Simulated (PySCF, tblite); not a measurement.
# CH8Ge3O3, a small molecule taken as a stand-in for a surface group (Ge site with back bonds [GeH3], O[GeH3], O): infrared bands and NMR shifts, part 2 of 2

tblite 0.8.0 and PySCF 2.14.0. Atoms count from 0, parts from 1. The steps go on from the part before.

### Step 4. NMR shieldings: PBE0/pcSseg-1

What the job is given:

```
{"job": {"kind": "nmr", "xc": "PBE0", "basis": "pcSseg-1"}, "charge": 0, "multiplicity": 1}
Ge    -0.211027    -0.027973    -0.735510
Ge     1.385028    -1.583710    -1.649323
O     -0.696827    -0.548052     0.873681
Ge    -0.527236     0.207175     2.456393
O     -1.638277    -0.163310    -1.754044
C      0.098833     1.973070    -0.381057
O      0.115278     2.383481     0.743180
H      0.820550    -2.969773    -1.722992
H      2.647460    -1.666837    -0.839949
H      1.799478    -1.206479    -3.040691
H     -0.927865    -0.942696     3.339883
H      0.900583     0.592516     2.681007
H     -1.497891     1.338449     2.583799
H     -2.481697    -0.049352    -1.316545
H      0.213610     2.663492    -1.237832
```

Method: GIAO PBE0/pcSseg-1 NMR shielding, non-relativistic, gas phase.

Output:

```text
coarse grid: 62744 points
cycle   1  E = -6497.4592846142  dE = -1.108e+00  |g| = 1.933e+00  |ddm| = 3.909e+00
cycle   2  E = -6496.2326525264  dE =  1.227e+00  |g| = 3.120e+00  |ddm| = 3.094e+00
cycle   3  E = -6497.8012705884  dE = -1.569e+00  |g| = 6.337e-01  |ddm| = 2.545e+00
cycle   4  E = -6497.8684436832  dE = -6.717e-02  |g| = 1.917e-01  |ddm| = 4.490e-01
cycle   5  E = -6497.8725557478  dE = -4.112e-03  |g| = 8.852e-02  |ddm| = 1.654e-01
cycle   6  E = -6497.8739259542  dE = -1.370e-03  |g| = 1.733e-02  |ddm| = 6.652e-02
cycle   7  E = -6497.8739679993  dE = -4.205e-05  |g| = 7.086e-03  |ddm| = 1.911e-02
cycle   8  E = -6497.8739770391  dE = -9.040e-06  |g| = 1.968e-03  |ddm| = 5.593e-03
final grid: 126928 points
cycle   9  E = -6497.8740170092  dE =  1.297e-06  |g| = 3.417e-03  |ddm| = 3.879e-03
cycle  10  E = -6497.8740110636  dE =  5.946e-06  |g| = 6.687e-03  |ddm| = 5.785e-03
cycle  11  E = -6497.8740190357  dE = -7.972e-06  |g| = 4.827e-04  |ddm| = 3.917e-03
cycle  12  E = -6497.8740190757  dE = -3.998e-08  |g| = 9.436e-05  |ddm| = 4.221e-04
cycle  13  E = -6497.8740190773  dE = -1.551e-09  |g| = 2.311e-05  |ddm| = 7.809e-05
cycle  14  E = -6497.8740190774  dE = -1.146e-10  |g| = 8.151e-06  |ddm| = 2.166e-05
converged SCF energy = -6497.8740190774

GIAO shielding tensors (ppm)
atom      isotropic    diamagn.    paramagn.     s11        s22        s33       span
  0 Ge    1328.837    2756.900   -1428.063   1193.767   1357.510   1435.235    241.468
  1 Ge    1679.945    2755.430   -1075.485   1648.829   1680.467   1710.539     61.710
  2 O      317.287     413.356     -96.069    242.005    306.042    403.814    161.809
  3 Ge    1390.354    2755.916   -1365.562   1271.211   1298.290   1601.562    330.352
  4 O      287.957     393.821    -105.865    231.237    297.214    335.419    104.182
  5 C      -53.276     256.352    -309.628   -158.994    -82.327     81.493    240.487
  6 O     -504.371     402.502    -906.873  -1376.806   -505.932    369.624   1746.430
  7 H       28.101      28.428      -0.328     21.391     22.876     40.035     18.644
  8 H       28.416      28.876      -0.460     21.337     23.423     40.490     19.152
  9 H       28.253      28.289      -0.036     21.242     22.700     40.818     19.575
 10 H       26.651      28.993      -2.342     19.087     22.795     38.071     18.984
 11 H       26.508      30.018      -3.509     19.789     23.004     36.732     16.943
 12 H       26.371      29.642      -3.271     19.924     22.153     37.035     17.111
 13 H       30.507      33.260      -2.753     21.138     25.571     44.813     23.675
 14 H       19.826      28.579      -8.752     13.899     19.841     25.738     11.839
```

It took 49 s on 1 thread of Intel Xeon 6975P-C, shared host; peak memory 1.1 GiB.

Shifts follow as δ = σ(reference) − σ, with reference shieldings (ppm) from runs at the same level and on the same kind of geometry: 1H TMS 31.72, 13C TMS 186.9, 17O H2O 336.1, 73Ge GeMe4 1331. The references are single molecules in the gas phase, so shifts against H2O, NH3, PH3, H3PO4 or CFCl3 are not on the usual liquid scales and can be off by tens of ppm.

```
atoms                           environment  σ (ppm)  δ (ppm)
   C5             carbon bonded to Ge, O, H    -53.3    240.2
  H14  hydrogen on a carbon bonded to Ge, O    19.83    11.89
  H12   hydrogen on a germanium bonded to O    26.37     5.35
  H11   hydrogen on a germanium bonded to O    26.51     5.21
  H10   hydrogen on a germanium bonded to O    26.65     5.07
   H7  hydrogen on a germanium bonded to Ge    28.10     3.62
   H9  hydrogen on a germanium bonded to Ge    28.25     3.46
   H8  hydrogen on a germanium bonded to Ge    28.42     3.30
  H13    hydrogen on an oxygen bonded to Ge    30.51     1.21
  Ge0        germanium bonded to C, Ge, 2 O     1329        2
  Ge3            germanium bonded to O, 3 H     1390      -59
  Ge1           germanium bonded to Ge, 3 H     1680     -349
   O6                    oxygen bonded to C   -504.4    840.5
   O4                oxygen bonded to Ge, H    288.0     48.1
   O2                 oxygen bonded to 2 Ge    317.3     18.8
```

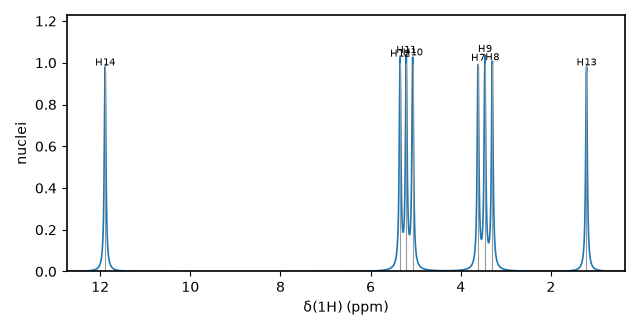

1H lines at the computed shifts, without couplings. Lines are broadened to a width of 0.04 ppm (Lorentzian).

Charges from the same density, by scheme (e):

```csv
atoms,Mulliken,IAO,Hirshfeld,ESP fit
Ge0,1.09,1.00,0.42,0.58
Ge1,-0.02,0.20,0.22,0.05
O2,-0.93,-0.83,-0.35,-0.48
Ge3,0.56,0.74,0.35,0.42
O4,-0.63,-0.77,-0.34,-0.70
C5,-0.01,0.03,0.06,0.29
O6,-0.33,-0.33,-0.16,-0.37
```

IAO charges:

Ge0 1.00; Ge1 0.20; O2 -0.83; Ge3 0.74; O4 -0.77; C5 0.03; O6 -0.33; H7 -0.05; H8 -0.07; H9 -0.07; H10 -0.12; H11 -0.11; H12 -0.11; H13 0.36; H14 0.12

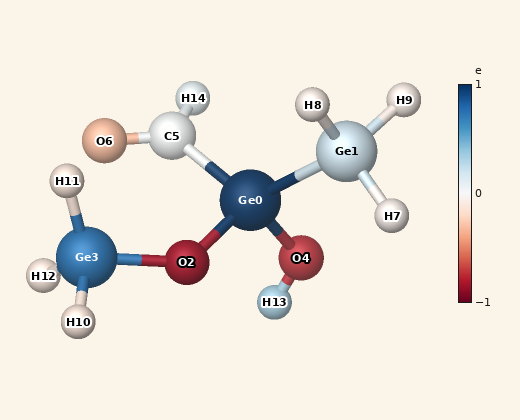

IAO charges, as colours on the atoms.

Mayer bond orders: Ge0–Ge1 0.87, Ge0–O2 0.81, O2–Ge3 0.77, Ge0–O4 0.92, Ge0–C5 0.73, C5–O6 1.93.

### Step 5. Nuclear shieldings: B97-2/pcSseg-1 in dimethylsulfoxide

The job, as its differences from that of step 4:

```diff
@@ -1,2 +1,2 @@
-{"job": {"kind": "nmr", "xc": "PBE0", "basis": "pcSseg-1"}, "charge": 0, "multiplicity": 1}
+{"job": {"kind": "nmr", "xc": "B97-2", "basis": "pcSseg-1", "pop": false, "solvent": "dimethylsulfoxide", "scf": {"guess": "atom"}}, "charge": 0, "multiplicity": 1}
 Ge    -0.211027    -0.027973    -0.735510
```

With the program's defaults for keys left out, this is: GIAO B97-2/pcSseg-1 NMR shielding, non-relativistic, IEF-PCM dimethylsulfoxide.

Output:

```text
final grid: 126928 points
cycle   1  E = -6500.0763144252  dE =  1.616e+00  |g| = 1.550e+00  |ddm| = 3.872e+00
cycle   2  E = -6498.9643370020  dE =  1.112e+00  |g| = 2.777e+00  |ddm| = 3.310e+00
cycle   3  E = -6500.4711283453  dE = -1.507e+00  |g| = 3.334e-01  |ddm| = 2.585e+00
cycle   4  E = -6500.4887631000  dE = -1.763e-02  |g| = 1.863e-01  |ddm| = 3.361e-01
cycle   5  E = -6500.4947667160  dE = -6.004e-03  |g| = 4.715e-02  |ddm| = 1.362e-01
cycle   6  E = -6500.4951719829  dE = -4.053e-04  |g| = 1.081e-02  |ddm| = 4.577e-02
cycle   7  E = -6500.4951913351  dE = -1.935e-05  |g| = 5.130e-03  |ddm| = 1.308e-02
cycle   8  E = -6500.4951958683  dE = -4.533e-06  |g| = 1.369e-03  |ddm| = 3.875e-03
cycle   9  E = -6500.4951962067  dE = -3.384e-07  |g| = 3.768e-04  |ddm| = 1.221e-03
cycle  10  E = -6500.4951962261  dE = -1.944e-08  |g| = 9.238e-05  |ddm| = 3.343e-04
cycle  11  E = -6500.4951962274  dE = -1.304e-09  |g| = 1.822e-05  |ddm| = 9.388e-05
cycle  12  E = -6500.4951962275  dE = -5.184e-11  |g| = 7.404e-06  |ddm| = 1.799e-05
converged SCF energy = -6500.4951962275

GIAO shielding tensors (ppm)
atom      isotropic    diamagn.    paramagn.     s11        s22        s33       span
  0 Ge    1326.252    2757.810   -1431.558   1199.861   1356.441   1422.452    222.591
  1 Ge    1661.501    2756.411   -1094.910   1631.355   1659.362   1693.785     62.430
  2 O      317.528     414.578     -97.050    247.848    306.948    397.788    149.940
  3 Ge    1388.576    2756.788   -1368.212   1277.671   1296.306   1591.753    314.082
  4 O      291.520     395.602    -104.082    235.966    304.455    334.140     98.175
  5 C      -52.674     256.346    -309.020   -155.902    -83.999     81.880    237.782
  6 O     -431.226     403.835    -835.060  -1205.845   -453.578    365.746   1571.592
  7 H       28.286      28.640      -0.354     21.652     23.147     40.060     18.409
  8 H       28.474      29.023      -0.549     21.480     23.550     40.394     18.914
  9 H       28.335      28.385      -0.050     21.423     22.852     40.731     19.308
 10 H       26.881      29.272      -2.391     19.329     23.042     38.272     18.943
 11 H       26.650      30.221      -3.570     20.039     23.100     36.813     16.774
 12 H       26.539      29.861      -3.322     20.151     22.345     37.120     16.969
 13 H       29.881      33.082      -3.201     20.327     24.800     44.517     24.190
 14 H       20.130      28.321      -8.191     14.861     19.751     25.776     10.915
```

Wall time 49 s (1 thread of Intel Xeon 6975P-C, shared host); peak memory 1.2 GiB.

In short: σ C5 -52.7, Ge0 1326, Ge3 1389, Ge1 1662, H14 20.13, H12 26.54 ppm.

### Step 6. Nuclear shieldings: BP86/pcSseg-1

The job, as its differences from that of step 5:

```diff
@@ -1,2 +1,2 @@
-{"job": {"kind": "nmr", "xc": "B97-2", "basis": "pcSseg-1", "pop": false, "solvent": "dimethylsulfoxide", "scf": {"guess": "atom"}}, "charge": 0, "multiplicity": 1}
+{"job": {"kind": "nmr", "xc": "BP86", "basis": "pcSseg-1", "pop": false, "scf": {"conv": 1e-08}}, "charge": 0, "multiplicity": 1}
 Ge    -0.211027    -0.027973    -0.735510
```

Method: GIAO BP86/pcSseg-1 NMR shielding, non-relativistic, gas phase.

Output:

```text
final grid: 126928 points
cycle   1  E = -6499.2158748043  dE = -9.013e-01  |g| = 2.369e+00  |ddm| = 3.990e+00
cycle   2  E = -6494.5791087364  dE =  4.637e+00  |g| = 5.113e+00  |ddm| = 6.014e+00
cycle   3  E = -6499.4435955874  dE = -4.864e+00  |g| = 1.333e+00  |ddm| = 5.777e+00
cycle   4  E = -6499.7648109780  dE = -3.212e-01  |g| = 4.236e-01  |ddm| = 1.078e+00
cycle   5  E = -6499.7650423346  dE = -2.314e-04  |g| = 3.947e-01  |ddm| = 5.596e-01
cycle   6  E = -6499.7946221180  dE = -2.958e-02  |g| = 8.061e-02  |ddm| = 3.102e-01
cycle   7  E = -6499.7957770598  dE = -1.155e-03  |g| = 3.748e-02  |ddm| = 1.235e-01
cycle   8  E = -6499.7960611870  dE = -2.841e-04  |g| = 1.281e-02  |ddm| = 3.682e-02
cycle   9  E = -6499.7960830561  dE = -2.187e-05  |g| = 5.466e-03  |ddm| = 1.153e-02
cycle  10  E = -6499.7960889897  dE = -5.934e-06  |g| = 2.051e-03  |ddm| = 6.060e-03
cycle  11  E = -6499.7960896737  dE = -6.841e-07  |g| = 3.833e-04  |ddm| = 1.677e-03
cycle  12  E = -6499.7960897146  dE = -4.089e-08  |g| = 1.399e-04  |ddm| = 5.880e-04
cycle  13  E = -6499.7960897196  dE = -4.990e-09  |g| = 6.323e-05  |ddm| = 2.507e-04
converged SCF energy = -6499.7960897196

GIAO shielding tensors (ppm)
atom      isotropic    diamagn.    paramagn.     s11        s22        s33       span
  0 Ge    1251.596    2757.763   -1506.167   1109.256   1282.350   1363.183    253.926
  1 Ge    1624.467    2755.868   -1131.401   1587.971   1620.899   1664.531     76.559
  2 O      296.026     412.733    -116.707    214.762    284.468    388.849    174.088
  3 Ge    1318.974    2755.977   -1437.003   1184.289   1219.120   1553.514    369.225
  4 O      270.037     393.303    -123.266    212.076    279.138    318.896    106.820
  5 C      -56.242     256.735    -312.977   -158.921    -79.097     69.291    228.211
  6 O     -468.887     402.605    -871.493  -1275.272   -474.885    343.495   1618.767
  7 H       27.999      28.574      -0.575     21.374     22.861     39.760     18.386
  8 H       28.306      29.081      -0.775     21.326     23.397     40.197     18.871
  9 H       28.125      28.437      -0.312     21.174     22.682     40.519     19.345
 10 H       26.351      28.976      -2.625     18.760     22.583     37.709     18.949
 11 H       26.199      30.048      -3.848     19.473     22.741     36.385     16.912
 12 H       26.050      29.616      -3.566     19.591     21.910     36.649     17.058
 13 H       30.466      33.294      -2.829     21.669     25.875     43.852     22.183
 14 H       19.691      28.637      -8.946     13.820     19.708     25.544     11.723
```

Run time: 55 s. Hardware: 1 thread of Intel Xeon 6975P-C, shared host; peak memory 1 GiB.

In short: σ C5 -56.2, Ge0 1252, Ge3 1319, Ge1 1624, H14 19.69, H12 26.05 ppm.

### Step 7. Shielding tensors: PBE0/cc-pVDZ

The job, as its differences from that of step 6:

```diff
@@ -1,2 +1,2 @@
-{"job": {"kind": "nmr", "xc": "BP86", "basis": "pcSseg-1", "pop": false, "scf": {"conv": 1e-08}}, "charge": 0, "multiplicity": 1}
+{"job": {"kind": "nmr", "xc": "PBE0", "basis": "cc-pVDZ", "pop": false, "scf": {"max_cycle": 76}, "iso": false}, "charge": 0, "multiplicity": 2}
 Ge    -0.211027    -0.027973    -0.735510
```

Method: PBE0/cc-pVDZ.

Output:

```text
RuntimeError: Electron number 134 and spin 1 are not consistent
Note mol.spin = 2S = Nalpha - Nbeta, not 2S+1
```

Wall time 0.02 s (1 thread of Intel Xeon 6975P-C, shared host).

Diagnosis: Charge and multiplicity don't fit the number of electrons: an even count needs an odd multiplicity, and the reverse. The remedy is to mend the charge or the multiplicity.

### Step 8. Side by side: NMR shifts

Isotropic shieldings (ppm) of some atoms, chosen among heavy atoms and hydrogens apart, with basis size and wall time:

| run | H10 | H13 | Ge0 | Ge3 | Ge1 | O6 | O2 | functions | time |
| --- | --- | --- | --- | --- | --- | --- | --- | --- | --- |
| PBE0/pcSseg-1 | 26.65 | 30.51 | 1329 | 1390 | 1680 | -504.4 | 317.3 | 231 | 49 s |
| B97-2/pcSseg-1 in dimethylsulfoxide | 26.88 | 29.88 | 1326 | 1389 | 1662 | -431.2 | 317.5 | 231 | 49 s |
| BP86/pcSseg-1 | 26.35 | 30.47 | 1252 | 1319 | 1624 | -468.9 | 296.0 | 231 | 55 s |

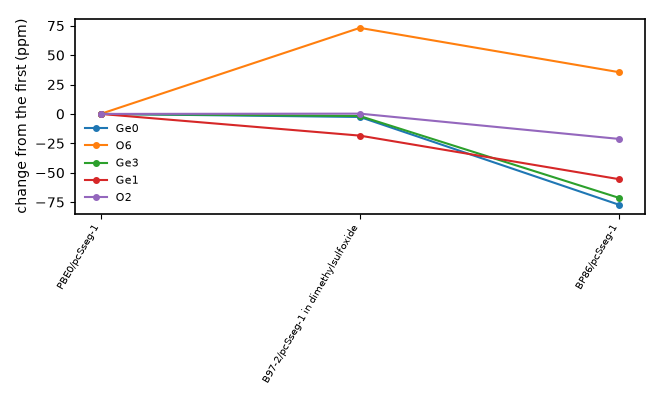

How five of the tabulated atoms move from run to run.

### Step 9. Outcome

What follows sums up all 2 parts.

```
                                 quantity                                                value
strongest single infrared mode (GFN2-xTB)                                            2032 cm⁻¹
   13C shifts against TMS (PBE0/pcSseg-1)                                            240.2 ppm
    1H shifts against TMS (PBE0/pcSseg-1)  11.89, 5.35, 5.21, 5.07, 3.62, 3.46, 3.30, 1.21 ppm
73Ge shifts against GeMe4 (PBE0/pcSseg-1)                                     2, -59, -349 ppm
   17O shifts against H2O (PBE0/pcSseg-1)                                840.5, 48.1, 18.8 ppm
            range of the shielding of Ge0                                     1252 to 1329 ppm
                                     runs    6, of which 1 failed and 0 ended on unsound input
```

At GFN2-xTB the lowest mode is imaginary (14i cm⁻¹), so the geometry is not a minimum there. At PBE0/pcSseg-1: Shielding is most anisotropic at O6 (span 1746 ppm, paramagnetic term -907 ppm). Across the 3 runs the shielding of Ge0 moves most, between 1252 (BP86/pcSseg-1) and 1329 ppm (PBE0/pcSseg-1). Spin-orbit coupling is left out, which matters for shieldings and couplings at and beside the heavy atoms. A capped cluster stands for the solid here, so long-range fields and strain are missing, and bands or shifts of the capping hydrogens have no counterpart in it.
